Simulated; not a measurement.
# Geometry relaxation of SnH2Cl2O

SnH2Cl2O, computed with RKS B3LYP-D4/def2-SVP.

It belongs to a series of runs on one base structure; here: end point B relaxed. Figures and captions count atoms from 1; the log counts them from 0 in places.

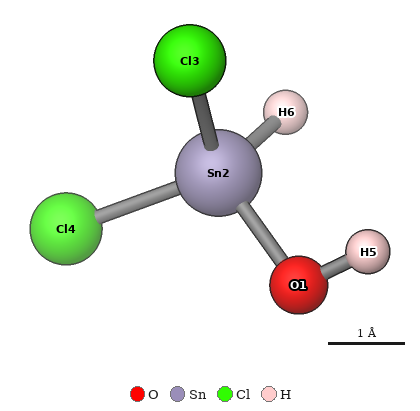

*The starting structure (ball-and-stick view, seen at a tilt; atoms are numbered from 1 in the order of the input). Sticks mark near contacts.*

Bond lengths as drawn: Cl–Sn 2.28 to 2.33 Å, H–O 1.05 Å, H–Sn 1.76 Å and O–Sn 1.95 Å.

**Input**
```yaml
crystal:
  periodic: [false, false, false]
  atoms:
    - { symbol: O, position_ang: [0.362, 0.9445, -1.2602] }
    - { symbol: Sn, position_ang: [0.0952, -0.2192, 0.2841] }
    - { symbol: Cl, position_ang: [0.21295, 1.10697, 2.19733] }
    - { symbol: Cl, position_ang: [1.73563, -1.79861, 0.39799] }
    - { symbol: H, position_ang: [-0.4684, 1.5856, -1.245] }
    - { symbol: H, position_ang: [-1.48412, -0.98951, 0.17346] }
basis:
  gaussian: { orbitals: def2-SVP }
hamiltonian:
  xc: b3lyp
  dispersion: d4
relax:
  f_tol: 0.015
  max_steps: 40
```

Machine: 1 thread of Intel Xeon @ 2.70GHz, 189 GiB of memory available, shared host.

Run as:
```bash
dft run input.yaml --threads 1 --pin off --max-ram 2048MiB --backend cpu --events-out ev --progress --plain --runs-dir out
```

**Output**
```
The last accepted step is kept in [file] (removed where the run ends without a failure and the disk answers)
Engine: dft, x86_64-unknown-linux-gnu
Functional definition: B3LYP
  parameter a0 = 0.2
  parameter ax = 0.72
  parameter ac = 0.81
  exchange = (1 - a0 - ax)*slater_x + ax*b88_x + a0*exact_x
  correlation = (1 - ac)*vwn_rpa_c + ac*lyp_c
955 factors; integrals over basis functions are off by at most 3.3e-4 eV
mean field evaluation 1: about -32946.0141 eV, gradient 5.4e1 eV
mean field evaluation 2: about -32913.5102 eV, gradient 1.3e2 eV
mean field evaluation 4: about -32951.4584 eV, gradient 7.9e0 eV
mean field evaluation 8: about -32951.6192 eV, gradient 6.4e-2 eV
mean field -32951.61918672 eV, -1210.9496697021 hartree, gradient 3.3e-5 eV, S^2 0.000000; 0 other end points of the search recorded, 0 dependent functions left out
the calculation of the forces begins
reference -32951.61943060 eV, -1210.9496786646 hartree; 33, 33 occupied and 53, 53 virtual orbitals, 955 factors
relax step   1: F+E_penalty+E_count = -32951.88915543 eV  Δ(F+E_penalty+E_count) = +0.000e0 eV  max|allowed force component| = 2.477e0 eV/Å  Δτ_max = 0.0000 Å  (24 SCF iters, accepted)
these checks for a lower state are left out or cut short: starts, cluster_reference, orbital_swaps, neighbouring_geometries, increment
955 factors; integrals over basis functions are off by at most 3.4e-4 eV
mean field evaluation 16: about -32951.6490 eV, gradient 1.1e1 eV
mean field -32951.82348802 eV, -1210.9571776367 hartree, gradient 8.5e-6 eV, S^2 0.000000; 0 other end points of the search recorded, 0 dependent functions left out
the calculation of the forces begins
reference -32951.82373088 eV, -1210.9571865616 hartree; 33, 33 occupied and 53, 53 virtual orbitals, 955 factors
relax step   2: F+E_penalty+E_count = -32952.09020841 eV  Δ(F+E_penalty+E_count) = -2.011e-1 eV  max|allowed force component| = 1.205e0 eV/Å  Δτ_max = 0.1660 Å  (29 SCF iters, accepted)
these checks for a lower state are left out or cut short: starts, cluster_reference, orbital_swaps, neighbouring_geometries, increment
955 factors; integrals over basis functions are off by at most 3.3e-4 eV
mean field -32951.85476036 eV, -1210.9583268740 hartree, gradient 7.8e-6 eV, S^2 0.000000; 0 other end points of the search recorded, 0 dependent functions left out
the calculation of the forces begins
reference -32951.85500241 eV, -1210.9583357689 hartree; 33, 33 occupied and 53, 53 virtual orbitals, 955 factors
relax step   3: F+E_penalty+E_count = -32952.12215802 eV  Δ(F+E_penalty+E_count) = -3.195e-2 eV  max|allowed force component| = 9.141e-1 eV/Å  Δτ_max = 0.0784 Å  (28 SCF iters, accepted)
these checks for a lower state are left out or cut short: starts, cluster_reference, orbital_swaps, neighbouring_geometries, increment
955 factors; integrals over basis functions are off by at most 3.1e-4 eV
mean field evaluation 32: about -32951.8562 eV, gradient 4.5e-1 eV
mean field -32951.85764094 eV, -1210.9584327332 hartree, gradient 1.2e-5 eV, S^2 0.000000; 0 other end points of the search recorded, 0 dependent functions left out
the calculation of the forces begins
reference -32951.85788152 eV, -1210.9584415743 hartree; 33, 33 occupied and 53, 53 virtual orbitals, 955 factors
relax step   4: F+E_penalty+E_count = -32952.12562530 eV  Δ(F+E_penalty+E_count) = -3.467e-3 eV  max|allowed force component| = 6.177e-1 eV/Å  Δτ_max = 0.2000 Å  (30 SCF iters, accepted)
these checks for a lower state are left out or cut short: starts, cluster_reference, orbital_swaps, neighbouring_geometries, increment
955 factors; integrals over basis functions are off by at most 3.5e-4 eV
mean field -32951.87972521 eV, -1210.9592443152 hartree, gradient 1.2e-5 eV, S^2 0.000000; 0 other end points of the search recorded, 0 dependent functions left out
the calculation of the forces begins
reference -32951.87996541 eV, -1210.9592531423 hartree; 33, 33 occupied and 53, 53 virtual orbitals, 955 factors
relax step   5: F+E_penalty+E_count = -32952.14864807 eV  Δ(F+E_penalty+E_count) = -2.302e-2 eV  max|allowed force component| = 4.145e-1 eV/Å  Δτ_max = 0.1998 Å  (32 SCF iters, accepted)
these checks for a lower state are left out or cut short: starts, cluster_reference, orbital_swaps, neighbouring_geometries, increment
955 factors; integrals over basis functions are off by at most 4.2e-4 eV
mean field -32951.93086646 eV, -1210.9611237215 hartree, gradient 1.3e-5 eV, S^2 0.000000; 0 other end points of the search recorded, 0 dependent functions left out
the calculation of the forces begins
reference -32951.93110700 eV, -1210.9611325611 hartree; 33, 33 occupied and 53, 53 virtual orbitals, 955 factors
relax step   6: F+E_penalty+E_count = -32952.19816736 eV  Δ(F+E_penalty+E_count) = -4.952e-2 eV  max|allowed force component| = 2.963e-1 eV/Å  Δτ_max = 0.2000 Å  (32 SCF iters, accepted)
these checks for a lower state are left out or cut short: starts, cluster_reference, orbital_swaps, neighbouring_geometries, increment
955 factors; integrals over basis functions are off by at most 4.8e-4 eV
mean field -32951.95023409 eV, -1210.9618354686 hartree, gradient 2.6e-5 eV, S^2 0.000000; 0 other end points of the search recorded, 0 dependent functions left out
the calculation of the forces begins
reference -32951.95047421 eV, -1210.9618442930 hartree; 33, 33 occupied and 53, 53 virtual orbitals, 955 factors
relax step   7: F+E_penalty+E_count = -32952.21755340 eV  Δ(F+E_penalty+E_count) = -1.939e-2 eV  max|allowed force component| = 1.186e-1 eV/Å  Δτ_max = 0.2000 Å  (28 SCF iters, accepted)
these checks for a lower state are left out or cut short: starts, cluster_reference, orbital_swaps, neighbouring_geometries, increment
955 factors; integrals over basis functions are off by at most 4.4e-4 eV
mean field evaluation 64: about -32951.9563 eV, gradient 4.4e-4 eV
mean field -32951.95634721 eV, -1210.9620601218 hartree, gradient 1.9e-5 eV, S^2 0.000000; 0 other end points of the search recorded, 0 dependent functions left out
the calculation of the forces begins
reference -32951.95658717 eV, -1210.9620689399 hartree; 33, 33 occupied and 53, 53 virtual orbitals, 955 factors
relax step   8: F+E_penalty+E_count = -32952.22433419 eV  Δ(F+E_penalty+E_count) = -6.781e-3 eV  max|allowed force component| = 7.311e-2 eV/Å  Δτ_max = 0.1299 Å  (28 SCF iters, accepted)
these checks for a lower state are left out or cut short: starts, cluster_reference, orbital_swaps, neighbouring_geometries, increment
955 factors; integrals over basis functions are off by at most 4.3e-4 eV
mean field -32951.95683631 eV, -1210.9620780957 hartree, gradient 1.4e-5 eV, S^2 0.000000; 0 other end points of the search recorded, 0 dependent functions left out
the calculation of the forces begins
reference -32951.95707614 eV, -1210.9620869095 hartree; 33, 33 occupied and 53, 53 virtual orbitals, 955 factors
relax step   9: F+E_penalty+E_count = -32952.22464052 eV  Δ(F+E_penalty+E_count) = -3.063e-4 eV  max|allowed force component| = 1.329e-1 eV/Å  Δτ_max = 0.0376 Å  (27 SCF iters, accepted)
these checks for a lower state are left out or cut short: starts, cluster_reference, orbital_swaps, neighbouring_geometries, increment
955 factors; integrals over basis functions are off by at most 4.3e-4 eV
mean field -32951.95732654 eV, -1210.9620961116 hartree, gradient 1.2e-5 eV, S^2 0.000000; 0 other end points of the search recorded, 0 dependent functions left out
the calculation of the forces begins
reference -32951.95756657 eV, -1210.9621049324 hartree; 33, 33 occupied and 53, 53 virtual orbitals, 955 factors
relax step  10: F+E_penalty+E_count = -32952.22526471 eV  Δ(F+E_penalty+E_count) = -6.242e-4 eV  max|allowed force component| = 7.485e-3 eV/Å  Δτ_max = 0.0192 Å  (28 SCF iters, accepted)
955 factors; integrals over basis functions are off by at most 4.3e-4 eV
mean field evaluation 96: about -32951.9573 eV, gradient 2.4e-4 eV
```

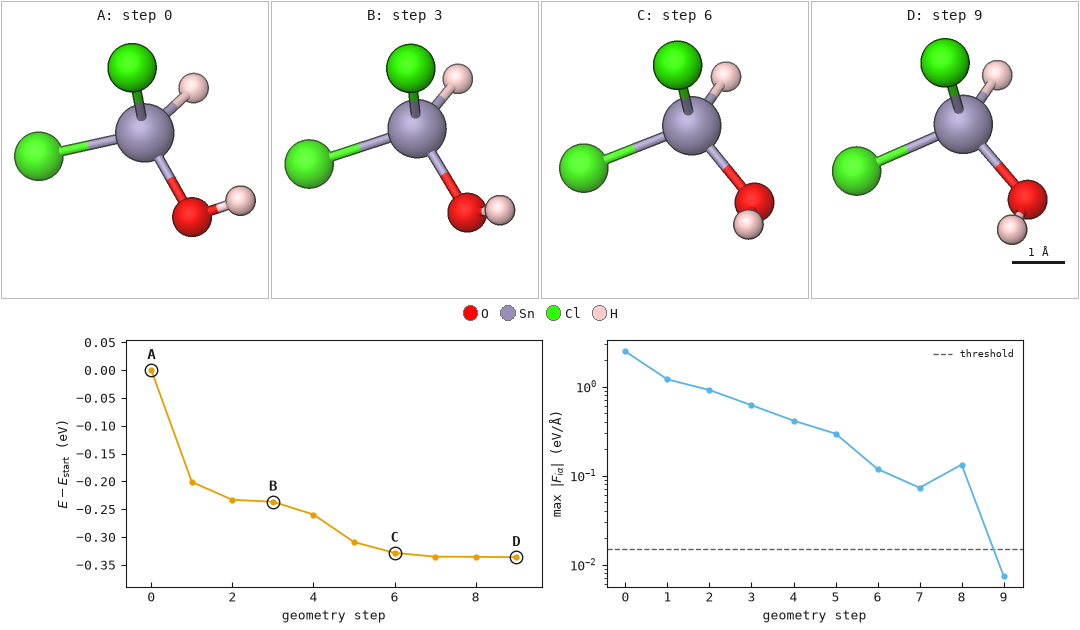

*Frames of the relaxation (ball-and-stick view, seen at a tilt) above the curves, on which the letters mark them (the first geometry is step 0 here and step 1 in the log).*

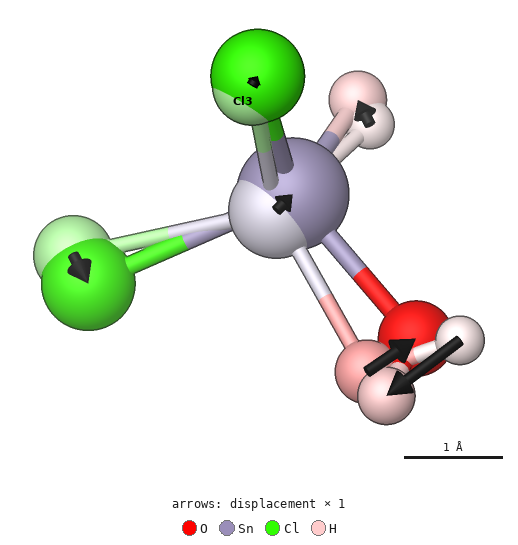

*Start (faint) and end (solid) with the displacements as black arrows, at true length (ball-and-stick view, seen at a tilt). The two geometries are laid on each other by the best rigid fit.*

After 9 geometry steps the energy has fallen by 0.336 eV. Largest force component: 2.5 eV/Å at the start, 0.0075 eV/Å at the end. H5 moves most after the best rigid fit: 0.96 Å. Largest moves by element: H 0.96 Å, O 0.63 Å, Cl 0.37 Å, Sn 0.25 Å. Distances before and after: O1–H5 1.049 → 0.969 Å, Sn2–Cl4 2.280 → 2.355 Å, Sn2–H6 1.761 → 1.702 Å, Sn2–Cl3 2.331 → 2.355 Å. Among the angles that change: Sn2–O1–H5 104.2° → 113.0°, Cl3–Sn2–H6 110.2° → 112.6°, Cl3–Sn2–Cl4 108.5° → 106.2°. (Atoms are counted from 1 in the order of the input.)

```
mean field -32951.95732654 eV, -1210.9620961116 hartree, gradient 1.2e-5 eV, S^2 0.000000; 1 other end points of the search recorded, 0 dependent functions left out
the calculation of the forces begins
reference -32951.95756657 eV, -1210.9621049324 hartree; 33, 33 occupied and 53, 53 virtual orbitals, 955 factors
Total energy: -32952.22550473 eV, -1210.9719514783 hartree
Atom 0 at    -0.266681     0.931894    -1.255763 Å, force     0.007485     0.005706    -0.005091 eV/Å
Atom 1 at    -0.140420    -0.240220     0.327495 Å, force     0.001522    -0.000151     0.001299 eV/Å
Atom 2 at     0.042942     1.109921     2.247944 Å, force    -0.001704    -0.001112     0.005335 eV/Å
Atom 3 at     1.857727    -1.480058     0.201428 Å, force    -0.000978     0.000850    -0.001447 eV/Å
Atom 4 at     0.479477     1.545419    -1.332185 Å, force    -0.006491    -0.006077    -0.001543 eV/Å
Atom 5 at    -1.519784    -1.237205     0.358761 Å, force     0.000166     0.000783     0.001445 eV/Å
Dipole moment:    -0.156352    -0.023800    -0.098867 e Å
```

**Trajectory as extended XYZ (Å, eV, eV/Å), 10 frames, from step=1 to step=10**
```
6
Properties=species:S:1:pos:R:3:forces:R:3 step=1 energy=-32951.88915
O     0.3620    0.9445   -1.2602   -2.2722   2.2505  -0.4612
Sn    0.0952   -0.2192    0.2841   -1.5610  -0.3731   0.2997
Cl    0.2130    1.1070    2.1973    0.0335   0.2236   0.3491
Cl    1.7356   -1.7986    0.3980    0.8164  -0.6365  -0.0384
H    -0.4684    1.5856   -1.2450    2.4771  -1.6775  -0.2642
H    -1.4841   -0.9895    0.1735    0.5061   0.2130   0.1150
6
Properties=species:S:1:pos:R:3:forces:R:3 step=2 energy=-32952.09021
O     0.3450    0.9271   -1.2873   -1.2047   1.0407   0.1013
Sn    0.0019   -0.2328    0.2931    0.5181   0.1671   0.0675
Cl    0.1525    1.0985    2.2430   -0.0034  -0.0511  -0.1204
Cl    1.7757   -1.7849    0.3258   -0.1486   0.1812  -0.0464
H    -0.3442    1.6607   -1.3255    1.1787  -1.1606   0.0401
H    -1.4775   -1.0389    0.2985   -0.3401  -0.1774  -0.0421
6
Properties=species:S:1:pos:R:3:forces:R:3 step=3 energy=-32952.12216
O     0.3155    0.8842   -1.3004   -0.7989   0.8654   0.1574
Sn   -0.0163   -0.2400    0.3048    0.2873   0.0508  -0.0533
Cl    0.1456    1.1139    2.2324   -0.0153  -0.0226  -0.0740
Cl    1.7881   -1.7474    0.2995   -0.1064   0.0863   0.0012
H    -0.2759    1.6846   -1.2954    0.7474  -0.9141  -0.0259
H    -1.5038   -1.0656    0.3068   -0.1142  -0.0658  -0.0054
6
Properties=species:S:1:pos:R:3:forces:R:3 step=4 energy=-32952.12563
O     0.1932    0.8619   -1.2778    0.0592  -0.1122  -0.3640
Sn   -0.0159   -0.3098    0.2941   -0.2327   0.6177   0.1813
Cl    0.0956    1.2027    2.1224    0.0359  -0.2170  -0.0612
Cl    1.8109   -1.7637    0.2697    0.0643  -0.0317   0.0069
H    -0.1217    1.7763   -1.2070    0.0299  -0.1597   0.2541
H    -1.5089   -1.1377    0.3463    0.0435  -0.0972  -0.0171
6
Properties=species:S:1:pos:R:3:forces:R:3 step=5 energy=-32952.14865
O     0.1039    0.8231   -1.3855   -0.2065   0.3832   0.2557
Sn   -0.0962   -0.2459    0.2648    0.2488  -0.4145   0.0822
Cl    0.0944    1.1762    2.1275   -0.0292   0.1223  -0.0075
Cl    1.7763   -1.6628    0.2606    0.0575  -0.0320   0.0235
H     0.0571    1.7596   -1.1194    0.0820  -0.0989  -0.2806
H    -1.4822   -1.2205    0.3996   -0.1526   0.0400  -0.0731
6
Properties=species:S:1:pos:R:3:forces:R:3 step=6 energy=-32952.19817
O    -0.0868    0.8536   -1.3334    0.0382   0.1314   0.1413
Sn   -0.0812   -0.2859    0.2906   -0.0788   0.1488  -0.1450
Cl    0.0669    1.2066    2.1081    0.0441  -0.0259   0.0318
Cl    1.8234   -1.6643    0.2566    0.0232   0.0433   0.0195
H     0.2232    1.7592   -1.1485   -0.0378  -0.2963  -0.0208
H    -1.4923   -1.2395    0.3743    0.0110  -0.0013  -0.0267
6
Properties=species:S:1:pos:R:3:forces:R:3 step=7 energy=-32952.21755
O    -0.2020    0.8801   -1.2911    0.0002   0.1186  -0.1032
Sn   -0.1089   -0.2579    0.3137   -0.0246  -0.0509   0.0532
Cl    0.0615    1.1539    2.1919    0.0199  -0.0141  -0.0002
Cl    1.8417   -1.5764    0.2402    0.0010   0.0440   0.0088
H     0.3626    1.6683   -1.2594   -0.0038  -0.1051   0.0398
H    -1.5017   -1.2383    0.3524    0.0074   0.0075   0.0016
6
Properties=species:S:1:pos:R:3:forces:R:3 step=8 energy=-32952.22433
O    -0.2496    0.9156   -1.2693   -0.0351  -0.0359   0.0169
Sn   -0.1375   -0.2500    0.3217    0.0731   0.0711  -0.0189
Cl    0.0509    1.1270    2.2240   -0.0051  -0.0166  -0.0016
Cl    1.8536   -1.5039    0.2115   -0.0121   0.0069   0.0030
H     0.4515    1.5829   -1.3002    0.0240   0.0029   0.0020
H    -1.5158   -1.2417    0.3599   -0.0448  -0.0284  -0.0015
6
Properties=species:S:1:pos:R:3:forces:R:3 step=9 energy=-32952.22464
O    -0.2641    0.9312   -1.2582   -0.1195  -0.1167   0.0024
Sn   -0.1356   -0.2416    0.3240   -0.0443  -0.0207   0.0198
Cl    0.0445    1.1184    2.2379    0.0035  -0.0052   0.0070
Cl    1.8546   -1.4936    0.2075    0.0127   0.0066  -0.0062
H     0.4685    1.5569   -1.3213    0.1329   0.1178  -0.0223
H    -1.5147   -1.2416    0.3578    0.0147   0.0183  -0.0007
6
Properties=species:S:1:pos:R:3:forces:R:3 step=10 energy=-32952.22527
O    -0.2667    0.9319   -1.2558    0.0075   0.0057  -0.0051
Sn   -0.1404   -0.2402    0.3275    0.0015  -0.0002   0.0013
Cl    0.0429    1.1099    2.2479   -0.0017  -0.0011   0.0053
Cl    1.8577   -1.4801    0.2014   -0.0010   0.0008  -0.0014
H     0.4795    1.5454   -1.3322   -0.0065  -0.0061  -0.0015
H    -1.5198   -1.2372    0.3588    0.0002   0.0008   0.0014
```

**Key numbers**

```tsv
quantity	value
outcome	converged
total energy	−32952.2255 eV
mean-field energy	−32951.9576 eV
largest force (length of the vector) at the end	0.011 eV/Å
wall time	53 s
peak memory	0.21 GiB
```
